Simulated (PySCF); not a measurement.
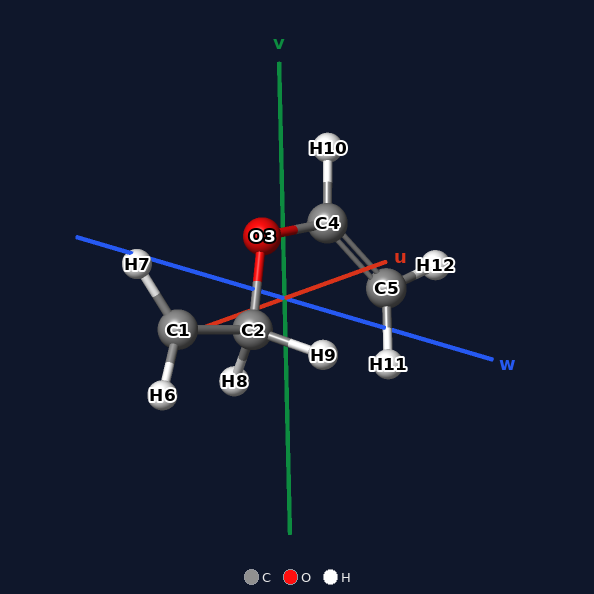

The lines u, v and w are the principal axes of the g tensor. Charge 0, doublet. Computed geometry: PBE0-D3(BJ)/def2-SVP optimisation. No frequency run is at hand to confirm it as a minimum. Properties computed with UKS BHandHLYP, IGLO-III on C O, pcH-1 on H, non-relativistic, mean-field spin-orbit, GIAO (PySCF 2.14.0).

### Along which axis does g lie farthest from the free-electron value?

Along v (nearly parallel to the C2–O3 bond): the shift is 576 ppm.

Give the principal values and shifts.

| axis | g | shift (ppm) |
| --- | --- | --- |
| u | 2.00219 | −131 |
| v | 2.00290 | 576 |
| w | 2.00270 | 382 |

Cost: the PySCF run behind this (12 atoms in its input) took 30 s (wall time) on one thread (processor not recorded).
